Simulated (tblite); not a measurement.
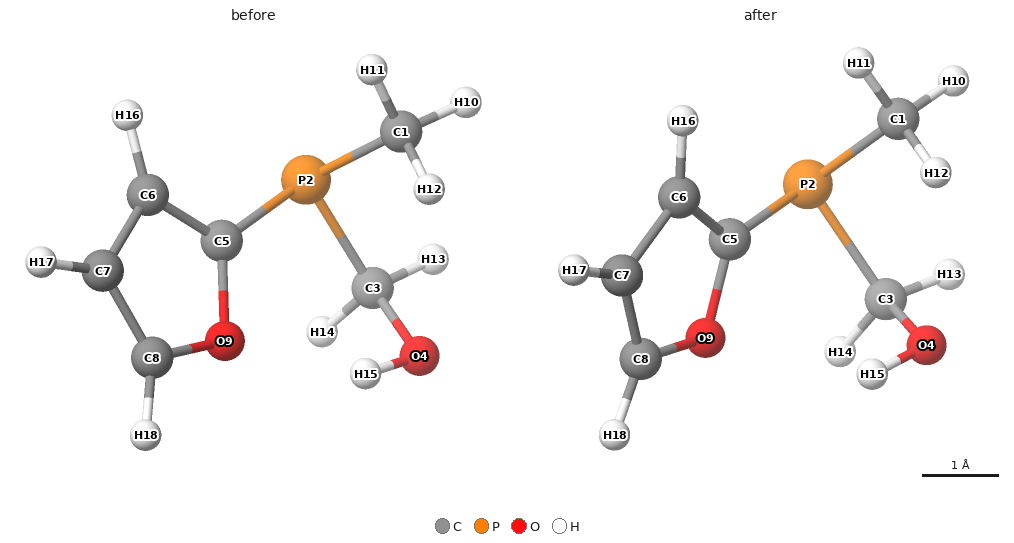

The structure of C6H9O2P before (left) and after (right) a relaxation, at one scale.

A ball-and-stick model, seen at a tilt.

All numbers below come from GFN2-xTB geometry optimisation, gas phase (tblite). 

> Describe what moved and what it gained.

After 141 geometry steps the energy has fallen by 16.3 kJ/mol. H16 moves most after the best rigid fit: 0.91 Å. Largest moves by element: H 0.91 Å, O 0.57 Å, C 0.46 Å, P 0.18 Å. Near-neighbour distances that change, for instance: P2–C3 1.829 → 1.882 Å, C3–O4 1.435 → 1.399 Å, C1–P2 1.823 → 1.849 Å, C6–H16 1.095 → 1.071 Å. Bond angles that change, for instance: P2–C5–O9 124.1° → 118.1°, P2–C5–C6 126.1° → 131.8°, C3–O4–H15 103.5° → 108.2°. Groups turn about P2–C5 by about 35°. The run took 0.75 s on 1 thread of AMD EPYC 9R45 96-Core Processor, on a shared host.
